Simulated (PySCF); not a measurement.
# Geometry relaxation of C$_{2}$F$_{6}$ (charge +1)

- system: C$_{2}$F$_{6}$, charge +1, multiplicity 2
- method: PBE0-D3(BJ)/def2-SVP geometry optimisation, gas phase (PySCF 2.14.0)

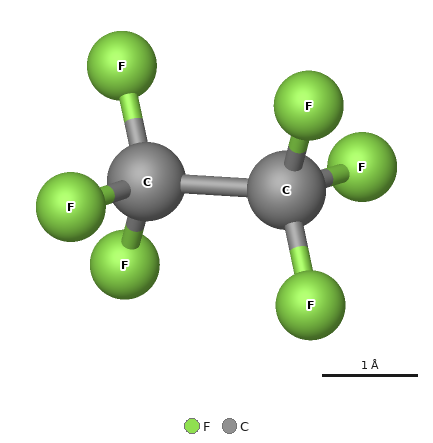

**Figure 1.** The structure as given in the input (ball-and-stick view, seen at a tilt). Bond lengths as drawn: C–C 1.54 Å and C–F 1.32 Å.

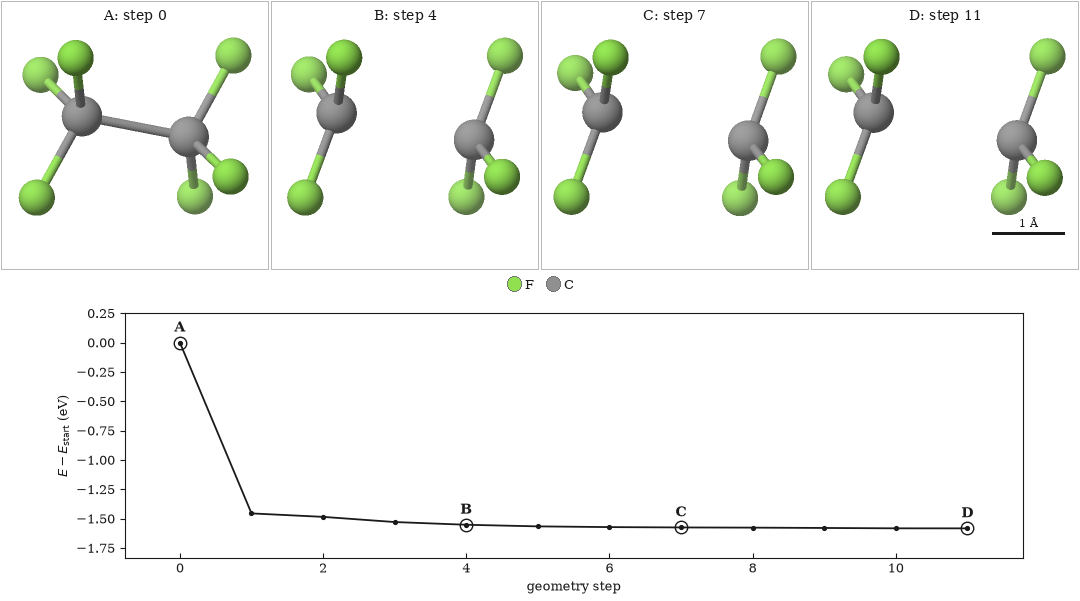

**Figure 2.** Frames of the relaxation (ball-and-stick view, seen at a tilt) above the curves, on which the letters mark them (steps are counted from 0).

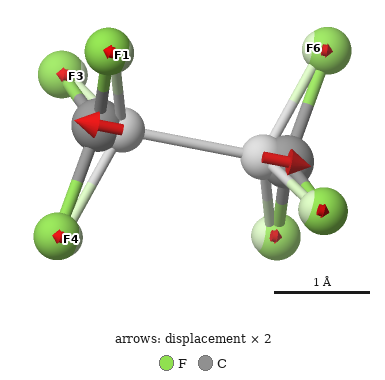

**Figure 3.** Start (faint) and end (solid) with the displacements as red arrows, magnified 2 times (ball-and-stick view, seen at a tilt). The two geometries are laid on each other by the best rigid fit. After 11 geometry steps the energy has fallen by 1.583 eV. Largest force component: 8.1 eV/Å at the start, 0.013 eV/Å at the end. The largest moves after the best rigid fit, 0.26 Å, are those of C2 and C5. By element the largest moves are C 0.26 Å, F 0.06 Å. Distances before and after: C2–C5 1.543 → 2.072 Å, C2–F3 1.324 → 1.270 Å. Bonds break: C2–C5 (1.54 → 2.07 Å). Among the angles that change: F6–C5–F7 109.2° → 116.4°. (Atoms are counted from 1 in the order of the input.)

The input that produced these results follows, with the program's output.

### The input
```
{"job": {"xc": "PBE0", "basis": "def2-SVP", "d3": "d3bj", "grid": 1, "kind": "geom"}, "charge": 1, "multiplicity": 2}
F      1.383467    -0.306134    -1.023454
C      0.759228    -0.075156     0.120415
F      1.238661     1.034237     0.660295
F      0.974942    -1.088118     0.944775
C     -0.754706     0.079559    -0.132677
F     -0.971293     1.107833    -0.937491
F     -1.230251    -1.020279    -0.695040
F     -1.381933     0.286881     1.014046
```

The first line tells a small driver script what to run in PySCF; the rest is the geometry in Å.

Launched with:
```bash
OMP_NUM_THREADS=1 python <driver script> task.json out
```

### Log
```
step   0  E = -673.61527314  max force = 0.158155
step   1  E = -673.66874760  max force = 0.008019
step   2  E = -673.66983289  max force = 0.026928
step   3  E = -673.67145231  max force = 0.015438
step   4  E = -673.67230309  max force = 0.005224
step   5  E = -673.67280893  max force = 0.001491
step   6  E = -673.67303808  max force = 0.001603
step   7  E = -673.67314537  max force = 0.001452
step   8  E = -673.67320512  max force = 0.001012
step   9  E = -673.67330828  max force = 0.000794
step  10  E = -673.67342159  max force = 0.000979
step  11  E = -673.67343248  max force = 0.000260
optimisation converged
```

### Trajectory as extended XYZ (Å, eV, eV/Å), 12 frames, from step=0 to step=11
```
8
Properties=species:S:1:pos:R:3:forces:R:3 step=0 energy=-18330.00523
F     1.3835   -0.3061   -1.0234   -1.6063   0.2876   0.6298
C     0.7592   -0.0752    0.1204    8.1327  -0.8308   1.3600
F     1.2387    1.0342    0.6603   -1.5069  -0.6789  -0.5651
F     0.9749   -1.0881    0.9448   -1.3256   0.8324  -0.7830
C    -0.7547    0.0796   -0.1327   -8.1324   0.8351  -1.3611
F    -0.9713    1.1078   -0.9375    1.3264  -0.8503   0.7622
F    -1.2303   -1.0203   -0.6950    1.5029   0.6675   0.5900
F    -1.3819    0.2869    1.0140    1.6092  -0.2627  -0.6327
8
Properties=species:S:1:pos:R:3:forces:R:3 step=1 energy=-18331.46034
F     1.3483   -0.3038   -1.0350    0.2435  -0.0045   0.2271
C     0.9240   -0.0934    0.1499    0.4123  -0.0165   0.0785
F     1.2003    1.0433    0.6616    0.2626  -0.2398  -0.0356
F     0.9298   -1.0928    0.9435    0.3107   0.1303  -0.0598
C    -0.9194    0.0979   -0.1621   -0.4031   0.0527  -0.1158
F    -0.9276    1.1125   -0.9371   -0.3067  -0.1567   0.0704
F    -1.1913   -1.0296   -0.6954   -0.2631   0.2265   0.0348
F    -1.3458    0.2848    1.0254   -0.2564   0.0080  -0.1996
8
Properties=species:S:1:pos:R:3:forces:R:3 step=2 energy=-18331.48987
F     1.4196   -0.3132   -1.0087   -0.2940   0.0015  -0.2188
C     0.9462   -0.0962    0.1538    1.3847  -0.1363   0.2428
F     1.2755    1.0225    0.6666   -0.3175   0.1941  -0.0059
F     1.0060   -1.0879    0.9509   -0.3520  -0.0979   0.0484
C    -0.9418    0.1010   -0.1659   -1.3786   0.1473  -0.2511
F    -1.0034    1.1072   -0.9449    0.3479   0.0965  -0.0332
F    -1.2657   -1.0091   -0.7004    0.3172  -0.1986  -0.0007
F    -1.4184    0.2944    0.9995    0.2924  -0.0065   0.2185
8
Properties=species:S:1:pos:R:3:forces:R:3 step=3 energy=-18331.53394
F     1.4038   -0.3145   -1.0177   -0.1039   0.0062   0.0124
C     0.9553   -0.0959    0.1550    0.7939  -0.0813   0.1373
F     1.2588    1.0332    0.6619   -0.0939  -0.0111  -0.0348
F     0.9896   -1.0876    0.9545   -0.0912   0.0387  -0.0297
C    -0.9508    0.1008   -0.1672   -0.7932   0.0819  -0.1362
F    -0.9874    1.1077   -0.9475    0.0894  -0.0344   0.0324
F    -1.2486   -1.0195   -0.6967    0.0950   0.0103   0.0324
F    -1.4026    0.2948    1.0086    0.1039  -0.0103  -0.0138
8
Properties=species:S:1:pos:R:3:forces:R:3 step=4 energy=-18331.55709
F     1.4044   -0.3242   -1.0197    0.0333  -0.0079   0.0544
C     0.9776   -0.0965    0.1575    0.2659  -0.0314   0.0433
F     1.2639    1.0408    0.6515    0.0504  -0.0393  -0.0172
F     0.9940   -1.0810    0.9637    0.0525   0.0415  -0.0129
C    -0.9731    0.1016   -0.1699   -0.2686   0.0232  -0.0347
F    -0.9926    1.1032   -0.9546   -0.0526  -0.0327   0.0108
F    -1.2524   -1.0264   -0.6889   -0.0482   0.0430   0.0124
F    -1.4038    0.3013    1.0112   -0.0329   0.0036  -0.0561
8
Properties=species:S:1:pos:R:3:forces:R:3 step=5 energy=-18331.57086
F     1.4178   -0.3441   -1.0169    0.0583  -0.0154   0.0563
C     1.0050   -0.0977    0.1601   -0.0229  -0.0022  -0.0074
F     1.2872    1.0477    0.6337    0.0767  -0.0394  -0.0171
F     1.0140   -1.0689    0.9803    0.0767   0.0408  -0.0037
C    -1.0004    0.1029   -0.1725    0.0200  -0.0083   0.0175
F    -1.0132    1.0949   -0.9672   -0.0759  -0.0282  -0.0005
F    -1.2741   -1.0319   -0.6763   -0.0740   0.0430   0.0108
F    -1.4183    0.3159    1.0095   -0.0589   0.0096  -0.0559
8
Properties=species:S:1:pos:R:3:forces:R:3 step=6 energy=-18331.57709
F     1.4304   -0.3734   -1.0122    0.0221  -0.0197   0.0251
C     1.0257   -0.0989    0.1603   -0.0822   0.0086  -0.0171
F     1.3154    1.0549    0.6059    0.0400  -0.0134  -0.0224
F     1.0360   -1.0504    1.0016    0.0323   0.0247   0.0088
C    -1.0212    0.1042   -0.1725    0.0824  -0.0115   0.0203
F    -1.0355    1.0817   -0.9836   -0.0322  -0.0179  -0.0086
F    -1.3004   -1.0374   -0.6554   -0.0379   0.0129   0.0159
F    -1.4323    0.3383    1.0068   -0.0245   0.0163  -0.0220
8
Properties=species:S:1:pos:R:3:forces:R:3 step=7 energy=-18331.58001
F     1.4325   -0.4126   -1.0090   -0.0118  -0.0169  -0.0011
C     1.0382   -0.1007    0.1570   -0.0725   0.0122  -0.0134
F     1.3412    1.0626    0.5655    0.0023   0.0015  -0.0235
F     1.0514   -1.0262    1.0257   -0.0087   0.0077   0.0121
C    -1.0338    0.1060   -0.1690    0.0747  -0.0091   0.0122
F    -1.0508    1.0630   -1.0034    0.0087  -0.0123  -0.0126
F    -1.3243   -1.0444   -0.6219   -0.0038  -0.0057   0.0255
F    -1.4362    0.3711    1.0060    0.0111   0.0226   0.0008
8
Properties=species:S:1:pos:R:3:forces:R:3 step=8 energy=-18331.58164
F     1.4217   -0.4824   -1.0062   -0.0346  -0.0035  -0.0520
C     1.0497   -0.1072    0.1473   -0.0498   0.0116  -0.0092
F     1.3786    1.0688    0.4918   -0.0467   0.0304   0.0034
F     1.0662   -0.9877    1.0605   -0.0499  -0.0401   0.0208
C    -1.0452    0.1125   -0.1592    0.0483  -0.0053   0.0004
F    -1.0647    1.0291   -1.0367    0.0509   0.0065  -0.0126
F    -1.3608   -1.0521   -0.5532    0.0368  -0.0162   0.0243
F    -1.4275    0.4377    1.0065    0.0449   0.0166   0.0248
8
Properties=species:S:1:pos:R:3:forces:R:3 step=9 energy=-18331.58444
F     1.4145   -0.4732   -1.0112   -0.0331  -0.0030  -0.0182
C     1.0401   -0.1096    0.1460   -0.0193   0.0018  -0.0041
F     1.3691    1.0633    0.5029   -0.0351   0.0093  -0.0035
F     1.0552   -0.9996    1.0508   -0.0367  -0.0118  -0.0024
C    -1.0354    0.1146   -0.1579    0.0156   0.0009  -0.0017
F    -1.0529    1.0353   -1.0317    0.0408  -0.0029  -0.0097
F    -1.3541   -1.0477   -0.5570    0.0289  -0.0138   0.0217
F    -1.4183    0.4357    1.0091    0.0389   0.0195   0.0179
8
Properties=species:S:1:pos:R:3:forces:R:3 step=10 energy=-18331.58753
F     1.3812   -0.4937   -1.0252   -0.0087  -0.0004  -0.0030
C     1.0180   -0.1242    0.1343    0.0504  -0.0173   0.0065
F     1.3663    1.0445    0.4886   -0.0082   0.0057   0.0053
F     1.0284   -1.0147    1.0399   -0.0084  -0.0035  -0.0086
C    -1.0137    0.1287   -0.1467   -0.0436   0.0147  -0.0054
F    -1.0230    1.0314   -1.0398    0.0053   0.0009  -0.0046
F    -1.3604   -1.0353   -0.5173    0.0076  -0.0101   0.0012
F    -1.3787    0.4821    1.0172    0.0054   0.0099   0.0085
8
Properties=species:S:1:pos:R:3:forces:R:3 step=11 energy=-18331.58782
F     1.3806   -0.4973   -1.0263    0.0002   0.0036   0.0016
C     1.0207   -0.1265    0.1338    0.0119  -0.0096   0.0002
F     1.3701    1.0421    0.4869   -0.0007  -0.0024   0.0039
F     1.0290   -1.0165    1.0395    0.0002  -0.0023  -0.0068
C    -1.0161    0.1311   -0.1460   -0.0134   0.0094  -0.0016
F    -1.0240    1.0313   -1.0416   -0.0001   0.0000   0.0002
F    -1.3640   -1.0336   -0.5131    0.0011  -0.0037   0.0023
F    -1.3782    0.4883    1.0176    0.0007   0.0050   0.0001
```

### Summary

```csv
quantity,value
outcome,converged
total energy,−673.673432 hartree
⟨S²⟩,0.751
point group,D3d
hardware,"1 CPU thread, shared host"
wall time,2.5 min
peak memory,0.48 GiB
```

Hardware used: one thread of Arm Neoverse N1. The machine was shared with other jobs.
